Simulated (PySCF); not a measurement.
# C5H9O3P, a solvent cluster: NMR shifts

Aim: the NMR shifts of `C=Cc1cpco1` with 2 × `O`.

Computed with PySCF 2.14.0; each step states its level. No surroundings beyond the atoms listed, unless a continuum is named. Atoms count from 0, parts from 1.

## 1. The system as given

18 atoms, charge 0, multiplicity 1; geometry: GFN2-xTB, MD frame. Parts: 1 = atoms 0–11, `C=Cc1cpco1`, charge 0; 2 = atoms 12–14, `O`, charge 0; 3 = atoms 15–17, `O`, charge 0.

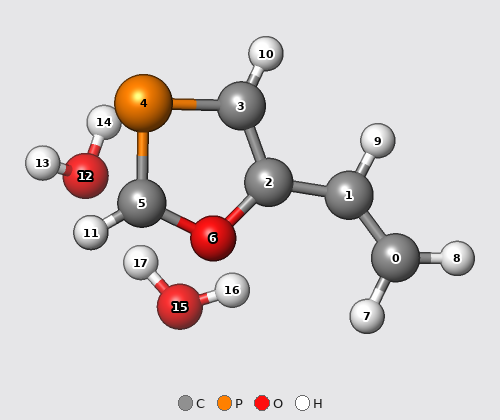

The starting geometry (carbon grey, phosphorus orange, oxygen red, hydrogen white), atoms numbered.

## 2. Shielding tensors: 500 fs

The job: settings as JSON, then the geometry in Å.

```
{"job": {"kind": "nmr", "xc": "PBE0", "basis": "pcSseg-1", "pop": false}, "charge": 0, "multiplicity": 1, "parts": [{"atoms": "0-11", "charge": 0, "multiplicity": 1}, {"atoms": "12-14", "charge": 0, "multiplicity": 1}, {"atoms": "15-17", "charge": 0, "multiplicity": 1}]}
C      1.749708     1.223477     1.127231
C      0.464290     1.463007     1.303095
C     -0.692584     0.679970     1.304833
C     -1.885896     1.267570     1.656786
P     -3.136208     0.065190     1.809937
C     -2.062745    -1.079026     1.178519
O     -0.770292    -0.663043     1.059247
H      2.033149     0.228970     0.741882
H      2.531640     1.965929     1.097497
H      0.222309     2.461120     1.557397
H     -2.159200     2.222259     1.818813
H     -2.381481    -2.027718     1.010225
O     -3.242587    -0.247059    -1.468593
H     -3.901266    -0.771357    -1.021261
H     -3.614937     0.700007    -1.420652
O     -0.600450    -0.733506    -1.958874
H     -0.102565    -0.047897    -1.551141
H     -1.595476    -0.580796    -1.971583
```

With the program's defaults for keys left out, this is: GIAO PBE0/pcSseg-1 NMR shielding, non-relativistic, gas phase.

The run is started by

```sh
$ OMP_NUM_THREADS=1 python cluster_run.py task.json out
```

One launch serves the whole session: the jobs run in the order shown.

The program printed:

```text
coarse grid: 15896 points
cycle   1  E = -761.9557814501  dE =  1.403e+00  |g| = 9.816e-01  |ddm| = 3.925e+00
cycle   2  E = -761.8301178091  dE =  1.257e-01  |g| = 1.302e+00  |ddm| = 1.548e+00
cycle   3  E = -762.1319705182  dE = -3.019e-01  |g| = 1.063e-01  |ddm| = 9.605e-01
cycle   4  E = -762.1330339541  dE = -1.063e-03  |g| = 7.936e-02  |ddm| = 1.380e-01
cycle   5  E = -762.1343165353  dE = -1.283e-03  |g| = 1.867e-02  |ddm| = 7.780e-02
cycle   6  E = -762.1343967904  dE = -8.026e-05  |g| = 6.469e-03  |ddm| = 2.373e-02
cycle   7  E = -762.1344068097  dE = -1.002e-05  |g| = 2.061e-03  |ddm| = 7.018e-03
cycle   8  E = -762.1344077504  dE = -9.407e-07  |g| = 4.619e-04  |ddm| = 1.889e-03
final grid: 149944 points
cycle   9  E = -762.2177692445  dE = -4.567e-05  |g| = 1.237e-02  |ddm| = 4.028e-02
cycle  10  E = -762.2177310581  dE =  3.819e-05  |g| = 1.895e-02  |ddm| = 2.152e-02
cycle  11  E = -762.2177982880  dE = -6.723e-05  |g| = 2.027e-03  |ddm| = 1.350e-02
cycle  12  E = -762.2177991822  dE = -8.942e-07  |g| = 4.962e-04  |ddm| = 2.167e-03
cycle  13  E = -762.2177992378  dE = -5.569e-08  |g| = 2.388e-04  |ddm| = 7.432e-04
cycle  14  E = -762.2177992528  dE = -1.500e-08  |g| = 6.268e-05  |ddm| = 2.742e-04
cycle  15  E = -762.2177992538  dE = -9.800e-10  |g| = 2.029e-05  |ddm| = 7.498e-05
converged SCF energy = -762.2177992538

GIAO shielding tensors (ppm)
atom      isotropic    diamagn.    paramagn.     s11        s22        s33       span
  0 C       69.187     259.590    -190.403    -31.759     67.244    172.076    203.835
  1 C       56.218     252.445    -196.227    -59.284     75.007    152.930    212.215
  2 C       20.474     249.788    -229.314    -57.384     22.917     95.890    153.275
  3 C       47.279     261.709    -214.430    -64.826     50.256    156.407    221.233
  4 P      156.423     969.350    -812.926    -85.419     78.618    476.071    561.489
  5 C      -12.280     249.058    -261.337   -179.193     40.820    101.534    280.728
  6 O      -23.162     400.043    -423.206   -261.900    -50.476    242.889    504.788
  7 H       25.664      33.123      -7.459     22.810     24.126     30.056      7.246
  8 H       25.856      29.663      -3.807     24.542     24.934     28.093      3.550
  9 H       25.132      32.034      -6.902     20.578     23.764     31.053     10.476
 10 H       24.923      35.546     -10.623     20.993     24.389     29.388      8.395
 11 H       22.563      32.303      -9.740     17.013     23.138     27.536     10.523
 12 O      272.897     387.520    -114.623    241.495    283.913    293.284     51.789
 13 H       30.879      30.120       0.759     24.789     27.592     40.256     15.467
 14 H       29.598      27.923       1.676     24.309     25.698     38.788     14.479
 15 O      329.507     389.862     -60.355    300.202    328.854    359.465     59.263
 16 H       31.974      37.121      -5.147     23.275     28.376     44.272     20.997
 17 H       25.811      29.823      -4.012     13.352     19.510     44.572     31.220

== part 1 alone, relaxed ==
coarse grid: 11240 points
cycle   1  E = -609.4904498052  dE =  1.279e+00  |g| = 4.303e-01  |ddm| = 3.448e+00
cycle   2  E = -609.4736545295  dE =  1.680e-02  |g| = 5.310e-01  |ddm| = 6.635e-01
cycle   3  E = -609.5295890211  dE = -5.593e-02  |g| = 9.087e-02  |ddm| = 3.879e-01
cycle   4  E = -609.5310527300  dE = -1.464e-03  |g| = 3.463e-02  |ddm| = 8.676e-02
cycle   5  E = -609.5312662774  dE = -2.135e-04  |g| = 1.410e-02  |ddm| = 3.627e-02
cycle   6  E = -609.5313144984  dE = -4.822e-05  |g| = 4.665e-03  |ddm| = 1.756e-02
cycle   7  E = -609.5313202168  dE = -5.718e-06  |g| = 1.507e-03  |ddm| = 5.640e-03
final grid: 106040 points
cycle   8  E = -609.5838307636  dE = -1.962e-05  |g| = 1.122e-02  |ddm| = 3.085e-02
cycle   9  E = -609.5837985799  dE =  3.218e-05  |g| = 1.675e-02  |ddm| = 2.089e-02
cycle  10  E = -609.5838572850  dE = -5.871e-05  |g| = 1.425e-03  |ddm| = 1.303e-02
cycle  11  E = -609.5838578133  dE = -5.283e-07  |g| = 2.765e-04  |ddm| = 1.441e-03
cycle  12  E = -609.5838578309  dE = -1.753e-08  |g| = 1.201e-04  |ddm| = 3.474e-04
cycle  13  E = -609.5838578337  dE = -2.796e-09  |g| = 4.316e-05  |ddm| = 1.219e-04
cycle  14  E = -609.5838578341  dE = -4.600e-10  |g| = 1.625e-05  |ddm| = 6.237e-05
converged SCF energy = -609.5838578341

GIAO shielding tensors (ppm)
atom      isotropic    diamagn.    paramagn.     s11        s22        s33       span
  0 C       64.985     254.154    -189.170    -42.441     65.298    172.097    214.537
  1 C       52.888     254.212    -201.324    -62.166     70.072    150.758    212.924
  2 C       19.736     255.629    -235.893    -62.649     28.034     93.823    156.472
  3 C       54.310     261.468    -207.158    -47.255     54.999    155.186    202.440
  4 P      182.754     966.825    -784.071    -37.443    118.848    466.856    504.299
  5 C       -1.969     256.423    -258.393   -150.702     44.421    100.373    251.075
  6 O       -6.585     400.571    -407.156   -222.312    -52.337    254.894    477.206
  7 H       25.389      31.820      -6.431     22.831     23.396     29.939      7.108
  8 H       26.099      28.770      -2.670     24.231     24.942     29.125      4.893
  9 H       24.848      31.512      -6.664     21.904     23.736     28.903      6.999
 10 H       24.562      32.770      -8.208     22.646     23.498     27.541      4.895
 11 H       22.815      29.804      -6.989     20.533     21.585     26.327      5.794

== part 2 alone, relaxed ==
coarse grid: 2328 points
cycle   1  E = -76.2434203856  dE = -2.845e-03  |g| = 6.485e-01  |ddm| = 1.204e+00
cycle   2  E = -76.1930625127  dE =  5.036e-02  |g| = 8.514e-01  |ddm| = 7.416e-01
cycle   3  E = -76.3169831969  dE = -1.239e-01  |g| = 2.341e-02  |ddm| = 4.312e-01
cycle   4  E = -76.3170727445  dE = -8.955e-05  |g| = 2.852e-03  |ddm| = 1.038e-02
cycle   5  E = -76.3170739030  dE = -1.159e-06  |g| = 3.159e-04  |ddm| = 1.258e-03
final grid: 21952 points
cycle   6  E = -76.3318736481  dE = -7.153e-06  |g| = 2.965e-03  |ddm| = 6.089e-03
cycle   7  E = -76.3318727146  dE =  9.335e-07  |g| = 3.763e-03  |ddm| = 3.073e-03
cycle   8  E = -76.3318749803  dE = -2.266e-06  |g| = 9.256e-05  |ddm| = 1.755e-03
cycle   9  E = -76.3318749818  dE = -1.559e-09  |g| = 5.344e-06  |ddm| = 5.415e-05
cycle  10  E = -76.3318749818  dE = -5.912e-12  |g| = 7.580e-07  |ddm| = 3.909e-06
converged SCF energy = -76.3318749818

GIAO shielding tensors (ppm)
atom      isotropic    diamagn.    paramagn.     s11        s22        s33       span
  0 O      336.082     384.128     -48.046    311.409    340.225    356.613     45.204
  1 H       30.860      30.793       0.067     23.646     25.079     43.856     20.210
  2 H       30.860      30.792       0.068     23.646     25.079     43.855     20.209
```

It took 42 s on 1 thread of Arm Neoverse V2, shared host; peak memory 0.93 GiB.

Shifts follow as δ = σ(reference) − σ, with reference shieldings (ppm) from runs at the same level and on the same kind of geometry: 1H TMS 31.72, 13C TMS 186.9, 17O H2O 336.1, 31P H3PO4 318.4. The references are single molecules in the gas phase, so shifts against H2O, NH3, PH3, H3PO4 or CFCl3 are not on the usual liquid scales and can be off by tens of ppm. Each atom is listed at this fixed geometry, with no averaging over motion; a spectrum would average atoms that exchange fast.

| atoms | environment | σ (ppm) | δ (ppm) |
| --- | --- | --- | --- |
| C5 | carbon bonded to O, P, H | -12.3 | 199.2 |
| C2 | carbon bonded to 2 C, O | 20.5 | 166.5 |
| C3 | carbon bonded to C, P, H | 47.3 | 139.6 |
| C1 | carbon bonded to 2 C, H | 56.2 | 130.7 |
| C0 | carbon bonded to C, 2 H | 69.2 | 117.7 |
| H11 | hydrogen on a carbon bonded to O, P | 22.56 | 9.15 |
| H10 | hydrogen on a carbon bonded to C, P | 24.92 | 6.79 |
| H9 | hydrogen on a carbon bonded to 2 C | 25.13 | 6.59 |
| H7 | hydrogen on a carbon bonded to C | 25.66 | 6.05 |
| H17 | hydrogen on an oxygen | 25.81 | 5.91 |
| H8 | hydrogen on a carbon bonded to C | 25.86 | 5.86 |
| H14 | hydrogen on an oxygen | 29.60 | 2.12 |
| H13 | hydrogen on an oxygen | 30.88 | 0.84 |
| H16 | hydrogen on an oxygen | 31.97 | -0.26 |
| P4 | phosphorus bonded to 2 C | 156.4 | 162.0 |
| O6 | oxygen bonded to 2 C | -23.2 | 359.2 |
| O12 | oxygen bonded to 2 H | 272.9 | 63.2 |
| O15 | oxygen bonded to 2 H | 329.5 | 6.6 |

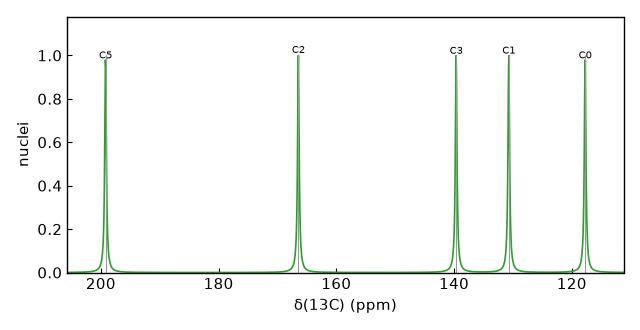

13C lines at the computed shifts, without couplings. Lines are broadened to a width of 0.33 ppm (Lorentzian).

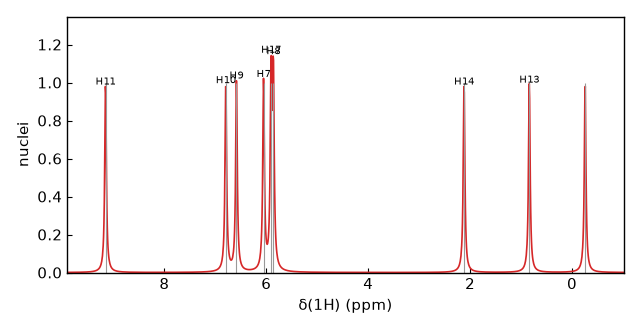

1H lines at the computed shifts, without couplings. Lines are broadened to a width of 0.04 ppm (Lorentzian).

Ring of atoms C2, C3, P4, C5, O6: NICS(0) -10.1, NICS(1) -10.1, NICS(1)zz -25.7 ppm (means of both faces).

## 3. Shielding tensors: 800 fs

The job: settings as JSON, then the geometry in Å.

```
{"job": {"kind": "nmr", "xc": "PBE0", "basis": "pcSseg-1", "pop": false}, "charge": 0, "multiplicity": 1, "parts": [{"atoms": "0-11", "charge": 0, "multiplicity": 1}, {"atoms": "12-14", "charge": 0, "multiplicity": 1}, {"atoms": "15-17", "charge": 0, "multiplicity": 1}]}
C      1.711499     2.348116     2.047471
C      0.411909     2.411595     1.868168
C     -0.481229     1.289350     2.021306
C     -1.846466     1.318659     2.283232
P     -2.443170    -0.346090     2.443369
C     -0.842693    -0.860858     2.280866
O      0.064278     0.090110     2.130256
H      2.234772     1.388030     2.079138
H      2.396764     3.178802     2.033999
H     -0.065611     3.402216     1.959644
H     -2.492196     2.178768     2.108520
H     -0.498384    -1.859752     2.236638
O     -3.364077    -1.441229    -0.936684
H     -2.958166    -2.265710    -1.295703
H     -3.916735    -1.102151    -1.559843
O     -0.026525    -0.001777    -2.410479
H      0.469066    -0.818481    -2.192293
H     -0.574486     0.138875    -1.568387
```

Method: GIAO PBE0/pcSseg-1 NMR shielding, non-relativistic, gas phase.

The program printed:

```text
coarse grid: 15896 points
cycle   1  E = -761.9614934396  dE =  1.315e+00  |g| = 1.007e+00  |ddm| = 3.846e+00
cycle   2  E = -761.8328711598  dE =  1.286e-01  |g| = 1.333e+00  |ddm| = 1.348e+00
cycle   3  E = -762.1476420928  dE = -3.148e-01  |g| = 7.877e-02  |ddm| = 7.948e-01
cycle   4  E = -762.1485767105  dE = -9.346e-04  |g| = 4.389e-02  |ddm| = 8.868e-02
cycle   5  E = -762.1489425326  dE = -3.658e-04  |g| = 1.379e-02  |ddm| = 3.796e-02
cycle   6  E = -762.1489731004  dE = -3.057e-05  |g| = 5.547e-03  |ddm| = 1.430e-02
cycle   7  E = -762.1489801936  dE = -7.093e-06  |g| = 1.948e-03  |ddm| = 6.557e-03
final grid: 149944 points
cycle   8  E = -762.2319553483  dE = -3.261e-05  |g| = 1.148e-02  |ddm| = 3.215e-02
cycle   9  E = -762.2319204904  dE =  3.486e-05  |g| = 1.665e-02  |ddm| = 2.249e-02
cycle  10  E = -762.2319830863  dE = -6.260e-05  |g| = 1.905e-03  |ddm| = 1.500e-02
cycle  11  E = -762.2319840627  dE = -9.764e-07  |g| = 4.826e-04  |ddm| = 2.188e-03
cycle  12  E = -762.2319841062  dE = -4.346e-08  |g| = 1.740e-04  |ddm| = 4.604e-04
cycle  13  E = -762.2319841129  dE = -6.702e-09  |g| = 5.075e-05  |ddm| = 1.877e-04
cycle  14  E = -762.2319841135  dE = -6.517e-10  |g| = 1.436e-05  |ddm| = 5.997e-05
converged SCF energy = -762.2319841135

GIAO shielding tensors (ppm)
atom      isotropic    diamagn.    paramagn.     s11        s22        s33       span
  0 C       63.508     257.148    -193.639    -39.201     58.786    170.941    210.142
  1 C       56.444     247.399    -190.956    -54.223     70.587    152.967    207.190
  2 C       19.525     254.176    -234.651    -67.590     26.711     99.454    167.044
  3 C       51.190     266.156    -214.966    -52.633     53.328    152.875    205.507
  4 P      165.159     967.391    -802.232    -56.732     76.178    476.030    532.762
  5 C        7.196     257.261    -250.065   -138.155     54.726    105.017    243.172
  6 O       10.018     403.289    -393.271   -204.726    -34.407    269.189    473.915
  7 H       25.422      33.219      -7.797     22.686     23.829     29.750      7.064
  8 H       25.968      28.036      -2.069     24.738     24.875     28.290      3.552
  9 H       24.622      28.068      -3.445     21.260     24.270     28.337      7.078
 10 H       24.127      32.060      -7.933     22.484     23.016     26.882      4.397
 11 H       23.296      32.911      -9.615     21.107     21.993     26.789      5.682
 12 O      339.241     387.675     -48.434    308.600    332.729    376.395     67.795
 13 H       30.430      30.009       0.421     23.178     25.747     42.367     19.189
 14 H       32.875      33.724      -0.849     24.793     25.856     47.976     23.183
 15 O      316.140     388.331     -72.192    297.430    310.998    339.991     42.562
 16 H       30.724      34.147      -3.422     23.447     26.945     41.781     18.333
 17 H       29.783      34.466      -4.683     22.828     23.736     42.784     19.956
```

Run time: 28 s. Hardware: 1 thread of Arm Neoverse V2, shared host; peak memory 1 GiB.

In short: δ C5 179.7, C2 167.4, C3 135.7, C1 130.5, H11 8.42, H10 7.59 ppm.

## 4. NMR shieldings: 1100 fs

The job: settings as JSON, then the geometry in Å.

```
{"job": {"kind": "nmr", "xc": "PBE0", "basis": "pcSseg-1", "pop": false}, "charge": 0, "multiplicity": 1, "parts": [{"atoms": "0-11", "charge": 0, "multiplicity": 1}, {"atoms": "12-14", "charge": 0, "multiplicity": 1}, {"atoms": "15-17", "charge": 0, "multiplicity": 1}]}
C      1.710175     2.655362     1.731531
C      0.453125     2.475769     1.418795
C     -0.379323     1.224035     1.764557
C     -1.736565     1.164126     1.567201
P     -2.531490    -0.362642     2.106162
C     -0.925531    -0.843009     2.398275
O      0.071378     0.066027     2.275162
H      2.315646     2.076098     2.443283
H      2.270904     3.352068     1.060244
H     -0.042516     3.152481     0.658055
H     -2.142200     2.026918     1.029660
H     -0.574128    -1.759041     2.969355
O     -2.915414    -1.631649    -1.323367
H     -3.284681    -2.522160    -1.271567
H     -2.831331    -1.466576    -2.322023
O      1.057911    -0.536579    -2.906906
H      1.774162    -0.500321    -3.562643
H      0.392666    -0.921453    -3.420400
```

With the program's defaults for keys left out, this is: GIAO PBE0/pcSseg-1 NMR shielding, non-relativistic, gas phase.

The program printed:

```text
coarse grid: 15896 points
cycle   1  E = -761.9311302517  dE =  1.075e+00  |g| = 1.027e+00  |ddm| = 3.803e+00
cycle   2  E = -761.7845400724  dE =  1.466e-01  |g| = 1.380e+00  |ddm| = 1.418e+00
cycle   3  E = -762.1268398587  dE = -3.423e-01  |g| = 8.991e-02  |ddm| = 8.489e-01
cycle   4  E = -762.1278731247  dE = -1.033e-03  |g| = 5.776e-02  |ddm| = 9.753e-02
cycle   5  E = -762.1284739263  dE = -6.008e-04  |g| = 1.452e-02  |ddm| = 4.440e-02
cycle   6  E = -762.1285036619  dE = -2.974e-05  |g| = 7.383e-03  |ddm| = 1.795e-02
cycle   7  E = -762.1285174831  dE = -1.382e-05  |g| = 1.853e-03  |ddm| = 7.987e-03
cycle   8  E = -762.1285183566  dE = -8.735e-07  |g| = 4.048e-04  |ddm| = 1.830e-03
final grid: 149944 points
cycle   9  E = -762.2123642606  dE = -2.886e-05  |g| = 1.144e-02  |ddm| = 2.626e-02
cycle  10  E = -762.2123319725  dE =  3.229e-05  |g| = 1.736e-02  |ddm| = 1.873e-02
cycle  11  E = -762.2123893743  dE = -5.740e-05  |g| = 1.679e-03  |ddm| = 1.162e-02
cycle  12  E = -762.2123900068  dE = -6.325e-07  |g| = 3.887e-04  |ddm| = 1.658e-03
cycle  13  E = -762.2123900384  dE = -3.161e-08  |g| = 2.053e-04  |ddm| = 5.907e-04
cycle  14  E = -762.2123900497  dE = -1.123e-08  |g| = 4.976e-05  |ddm| = 2.219e-04
cycle  15  E = -762.2123900502  dE = -5.900e-10  |g| = 1.644e-05  |ddm| = 5.195e-05
converged SCF energy = -762.2123900502

GIAO shielding tensors (ppm)
atom      isotropic    diamagn.    paramagn.     s11        s22        s33       span
  0 C       64.276     256.288    -192.012    -39.885     66.701    166.012    205.898
  1 C       45.874     260.195    -214.321    -65.967     72.773    130.817    196.783
  2 C       13.201     255.987    -242.786    -85.527     29.753     95.378    180.906
  3 C       43.151     264.570    -221.419    -52.693     40.015    142.131    194.824
  4 P      201.517     967.272    -765.755    -51.673    131.599    524.624    576.297
  5 C       -3.164     253.239    -256.403   -144.320     41.295     93.532    237.852
  6 O      -17.637     401.370    -419.007   -231.153    -57.104    235.346    466.499
  7 H       25.233      30.979      -5.746     22.501     24.576     28.623      6.122
  8 H       25.613      27.619      -2.006     23.470     23.806     29.562      6.092
  9 H       23.906      31.930      -8.024     20.922     23.130     27.664      6.742
 10 H       24.583      32.976      -8.393     22.549     23.559     27.641      5.092
 11 H       22.512      28.697      -6.184     19.366     22.369     25.802      6.436
 12 O      314.676     386.927     -72.251    289.491    309.128    345.409     55.918
 13 H       30.780      30.088       0.692     23.006     26.372     42.961     19.954
 14 H       29.772      29.395       0.377     22.384     25.527     41.404     19.020
 15 O      342.370     385.166     -42.796    325.295    335.271    366.542     41.247
 16 H       31.283      30.380       0.903     23.280     25.773     44.796     21.516
 17 H       32.793      34.455      -1.662     24.104     27.873     46.403     22.299
```

It took 27 s on 1 thread of Arm Neoverse V2, shared host; peak memory 0.93 GiB.

In short: δ C5 190.1, C2 173.7, C3 143.8, C1 141.1, H11 9.20, H9 7.81 ppm.

[end of part 1 of 2]
